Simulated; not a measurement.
**Nudged elastic band, with input and output: CH₇Al₂N (part 2 of 2)**

CH₇Al₂N; RKS PBE0-D4/cc-pVDZ. It belongs to a series of runs on one base structure; here: band between the two ends.

Geometry of the input (Å):
```
C  -0.0004  1.4419  0.0907
N  0.0450  -0.0238  0.0113
Al -0.4117  -1.0223  1.4604
Al 0.4516  -0.8342  -1.5652
H  0.9865  1.8677  0.3444
H  -0.3105  1.8979  -0.8649
H  -0.7075  1.7901  0.8629
H  -0.3048  -2.6043  1.3415
H  -0.9068  -0.2469  2.7633
H  0.6917  0.0989  -2.8362
H  0.5324  -2.4220  -1.5877
```

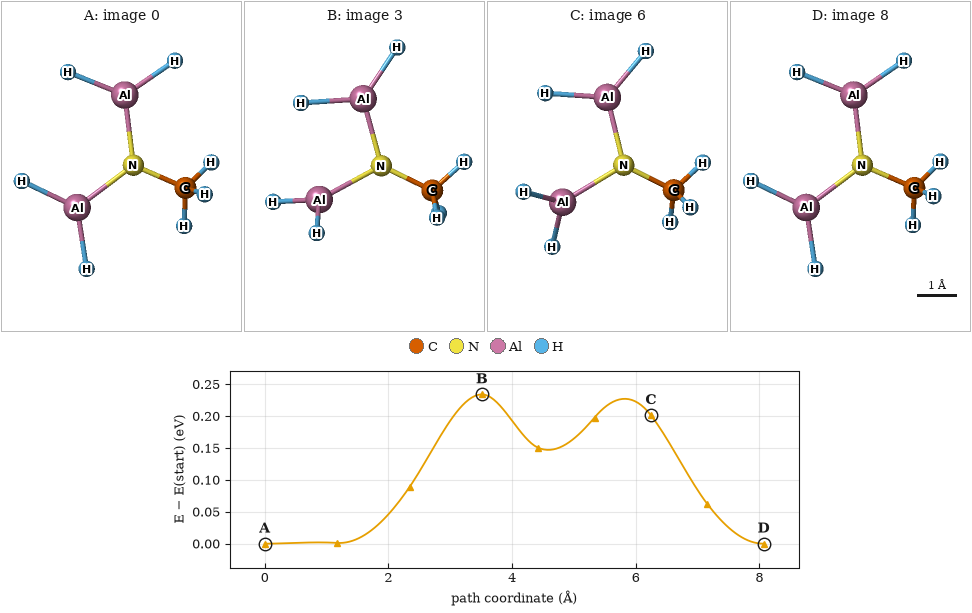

Images of the last band (counted from 0; ball-and-stick, seen at a tilt) above the energy along the path; the line is a cubic interpolation that uses the forces. The highest image is number 3, 0.234 eV above the start and 0.234 eV above the end (the climbing image); start and end have the same energy. The path is 8.07 Å long. The band converged in 27 iterations.

```
Total energy: -15825.84626000 eV, -581.5891229113 hartree
Atom 0 at    -0.107897     1.594680     0.000830 Å, force     0.000161    -0.000497    -0.000398 eV/Å
Atom 1 at    -0.165025     0.143082     0.044467 Å, force    -0.000850    -0.000501     0.002843 eV/Å
Atom 2 at    -0.494890    -0.976736     1.392790 Å, force     0.001053     0.001013    -0.001364 eV/Å
Atom 3 at     0.520354    -0.984851    -1.256741 Å, force    -0.000255     0.000295    -0.000866 eV/Å
Atom 4 at     0.876520     1.957892    -0.348593 Å, force     0.000490    -0.000188    -0.000231 eV/Å
Atom 5 at    -0.866164     2.014961    -0.684072 Å, force    -0.000409     0.000430    -0.000303 eV/Å
Atom 6 at    -0.285009     2.047752     0.991137 Å, force     0.000215    -0.000067    -0.000106 eV/Å
Atom 7 at    -0.092489    -2.404022     0.739369 Å, force    -0.000478    -0.000324    -0.000080 eV/Å
Atom 8 at    -0.947757    -0.698139     2.886854 Å, force    -0.000281    -0.000170     0.000014 eV/Å
Atom 9 at     2.039686    -0.745344    -1.697280 Å, force    -0.000040     0.000431     0.000196 eV/Å
Atom 10 at    -0.411829    -2.006275    -2.048160 Å, force     0.000395    -0.000422     0.000295 eV/Å
Dipole moment:    -0.098349     0.210117     0.208708 e Å
this run last wrote the band of iteration 27 to [file]
```

The last band as extended XYZ (Å, eV, eV/Å)
```
11
Properties=species:S:1:pos:R:3:forces:R:3 image=0 energy=-15826.08030
C    -0.0004    1.4419    0.0907    0.0098  -0.0043   0.0052
N     0.0450   -0.0238    0.0113   -0.0057   0.0009  -0.0034
Al   -0.4117   -1.0223    1.4604    0.0046   0.0019   0.0013
Al    0.4516   -0.8342   -1.5652    0.0072   0.0019   0.0047
H     0.9865    1.8677    0.3444   -0.0044  -0.0024  -0.0012
H    -0.3105    1.8979   -0.8649   -0.0018   0.0011  -0.0007
H    -0.7075    1.7901    0.8629   -0.0020   0.0016  -0.0019
H    -0.3048   -2.6043    1.3415   -0.0010   0.0000  -0.0010
H    -0.9068   -0.2469    2.7633   -0.0022  -0.0001   0.0016
H     0.6917    0.0989   -2.8362   -0.0026  -0.0003  -0.0034
H     0.5324   -2.4220   -1.5877   -0.0020  -0.0002  -0.0011
11
Properties=species:S:1:pos:R:3:forces:R:3 image=1 energy=-15826.07908
C    -0.0217    1.4406    0.0883   -0.0007   0.0009  -0.0005
N    -0.0069   -0.0250   -0.0076   -0.0012  -0.0002  -0.0001
Al   -0.5425   -1.0213    1.4144    0.0007   0.0002   0.0001
Al    0.5825   -0.8339   -1.5273   -0.0003  -0.0001   0.0007
H     0.9249    1.8886   -0.2592   -0.0012   0.0002  -0.0009
H    -0.8303    1.8847   -0.5181   -0.0010   0.0002  -0.0004
H    -0.1771    1.7788    1.1271   -0.0007   0.0008  -0.0007
H    -0.5454   -2.6044    1.2635    0.0027   0.0003  -0.0009
H    -0.9755   -0.2384    2.7351    0.0015  -0.0012   0.0010
H     1.0770    0.0966   -2.7250    0.0055  -0.0020   0.0038
H     0.5803   -2.4232   -1.5707   -0.0053   0.0009  -0.0021
11
Properties=species:S:1:pos:R:3:forces:R:3 image=2 energy=-15825.99155
C    -0.0876    1.4947    0.0443    0.0105  -0.0168   0.0084
N    -0.1324    0.0321   -0.0158    0.0068  -0.0093  -0.0093
Al   -0.5254   -1.0155    1.4073   -0.0192  -0.0054  -0.0025
Al    0.5722   -0.8677   -1.4417    0.0071   0.0151  -0.0243
H     0.8574    1.8997   -0.3602    0.0088  -0.0105   0.0055
H    -0.9065    1.9447   -0.5450    0.0068  -0.0037   0.0162
H    -0.1920    1.8748    1.0749    0.0168  -0.0225   0.0130
H    -0.3494   -2.5699    1.1067   -0.0477  -0.0229   0.0451
H    -0.9022   -0.3898    2.8221   -0.0116   0.0405  -0.0141
H     1.7643   -0.1751   -2.2418   -0.0299   0.0680  -0.0623
H    -0.0329   -2.2850   -1.8301    0.0515  -0.0325   0.0242
11
Properties=species:S:1:pos:R:3:forces:R:3 image=3 energy=-15825.84622
C    -0.1079    1.5947    0.0008    0.0002  -0.0005  -0.0004
N    -0.1650    0.1431    0.0445   -0.0008  -0.0005   0.0028
Al   -0.4949   -0.9767    1.3928    0.0011   0.0010  -0.0014
Al    0.5204   -0.9849   -1.2567   -0.0003   0.0003  -0.0009
H     0.8765    1.9579   -0.3486    0.0005  -0.0002  -0.0002
H    -0.8662    2.0150   -0.6841   -0.0004   0.0004  -0.0003
H    -0.2850    2.0478    0.9911    0.0002  -0.0001  -0.0001
H    -0.0925   -2.4040    0.7394   -0.0005  -0.0003  -0.0001
H    -0.9478   -0.6981    2.8869   -0.0003  -0.0002   0.0000
H     2.0397   -0.7453   -1.6973    0.0000   0.0004   0.0002
H    -0.4118   -2.0063   -2.0482    0.0004  -0.0004   0.0003
11
Properties=species:S:1:pos:R:3:forces:R:3 image=4 energy=-15825.92993
C    -0.1086    1.6684   -0.0510    0.0011   0.0031   0.0026
N    -0.1008    0.2344    0.1287    0.0092   0.0108   0.0038
Al   -0.4459   -0.9201    1.4111   -0.0025   0.0056  -0.0039
Al    0.4788   -1.0958   -1.0832   -0.0082  -0.0070   0.0061
H     0.8779    2.0403   -0.3841   -0.0059   0.0077   0.0004
H    -0.8435    1.9847   -0.8136   -0.0026  -0.0078  -0.0070
H    -0.3571    2.2071    0.8789   -0.0095   0.0032  -0.0044
H     0.0162   -2.2344    0.4948    0.0160   0.0058  -0.0074
H    -0.9597   -1.0083    2.9023    0.0091  -0.0114   0.0022
H     2.0566   -1.2403   -1.3092   -0.0009  -0.0301   0.0174
H    -0.5482   -1.6930   -2.1540   -0.0058   0.0201  -0.0097
11
Properties=species:S:1:pos:R:3:forces:R:3 image=5 energy=-15825.88249
C    -0.0582    1.6399   -0.0250    0.0063   0.0125  -0.0018
N     0.0558    0.2081    0.1532   -0.0076   0.0133   0.0032
Al   -0.3834   -0.9221    1.4384   -0.0120   0.0034  -0.0031
Al    0.4496   -1.0775   -1.1516   -0.0056  -0.0164   0.0294
H     0.9292    2.1259   -0.1224    0.0126   0.0019  -0.0077
H    -0.6317    1.8907   -0.9365    0.0077   0.0126  -0.0018
H    -0.5739    2.1232    0.8220    0.0144   0.0229  -0.0030
H    -0.0991   -2.2940    0.5693   -0.0062   0.0255  -0.0622
H    -0.9472   -0.8262    2.9131   -0.0075  -0.0441   0.0028
H     1.8831   -1.7737   -1.2461    0.0270   0.0306   0.0049
H    -0.5586   -1.1513   -2.3938   -0.0291  -0.0622   0.0394
11
Properties=species:S:1:pos:R:3:forces:R:3 image=6 energy=-15825.87889
C    -0.0066    1.5569    0.0244   -0.0106  -0.0134   0.0015
N     0.1228    0.1066    0.1146    0.0066  -0.0117  -0.0083
Al   -0.4016   -0.9712    1.4534    0.0157  -0.0066   0.0092
Al    0.4698   -0.9481   -1.3533    0.0104   0.0184  -0.0261
H     0.9821    2.0494   -0.0045   -0.0122  -0.0015   0.0055
H    -0.5463    1.8703   -0.8885   -0.0098  -0.0113   0.0025
H    -0.5498    1.9842    0.8844   -0.0136  -0.0217   0.0033
H    -0.2534   -2.4774    0.9230    0.0006  -0.0254   0.0586
H    -1.0105   -0.5247    2.8513    0.0081   0.0433  -0.0030
H     1.5957   -2.0704   -1.2893   -0.0291  -0.0298  -0.0062
H    -0.3366   -0.6328   -2.6950    0.0339   0.0597  -0.0369
11
Properties=species:S:1:pos:R:3:forces:R:3 image=7 energy=-15826.01786
C     0.0151    1.4823    0.0676   -0.0121  -0.0111   0.0001
N     0.1184    0.0206    0.0614   -0.0026  -0.0091  -0.0097
Al   -0.4209   -1.0007    1.4584    0.0149  -0.0028   0.0079
Al    0.4756   -0.8752   -1.4881    0.0076   0.0096  -0.0177
H     1.0117    1.9540    0.1348   -0.0145  -0.0044   0.0075
H    -0.4608    1.8698   -0.8508   -0.0092  -0.0082  -0.0005
H    -0.5721    1.8563    0.9237   -0.0184  -0.0197  -0.0004
H    -0.3394   -2.5693    1.1990    0.0135  -0.0131   0.0523
H    -1.0060   -0.3205    2.7748    0.0163   0.0319  -0.0052
H     1.1264   -2.3224   -1.3972   -0.0560  -0.0288  -0.0133
H     0.1175   -0.1520   -2.8629    0.0604   0.0557  -0.0210
11
Properties=species:S:1:pos:R:3:forces:R:3 image=8 energy=-15826.08021
C     0.0003    1.4420    0.0913    0.0038   0.0002   0.0003
N     0.0412   -0.0237    0.0101   -0.0005  -0.0001   0.0007
Al   -0.4217   -1.0214    1.4576    0.0001   0.0001  -0.0008
Al    0.4608   -0.8346   -1.5630   -0.0005  -0.0010  -0.0007
H     0.9961    1.8675    0.3078   -0.0011  -0.0008   0.0003
H    -0.3459    1.8988   -0.8515    0.0004   0.0005  -0.0004
H    -0.6772    1.7902    0.8895   -0.0013   0.0003   0.0002
H    -0.3252   -2.6039    1.3355    0.0008   0.0001   0.0003
H    -0.9127   -0.2453    2.7618   -0.0009   0.0004  -0.0007
H     0.5304   -2.4229   -1.5863    0.0009  -0.0001   0.0002
H     0.7194    0.0962   -2.8323   -0.0017   0.0005   0.0006
```

Results in brief

| quantity | value |
| --- | --- |
| outcome | converged |
| highest image above the start | 0.234 eV |
| highest image above the end | 0.234 eV |
| hardware | 2 threads of Arm Neoverse V1, 24 GiB of memory available, shared host |
| wall time | 8.4 min (CPU time 16 min) |
| peak memory | 0.22 GiB |

Notes

Whether the highest image is a saddle point, and of what order, was not checked.
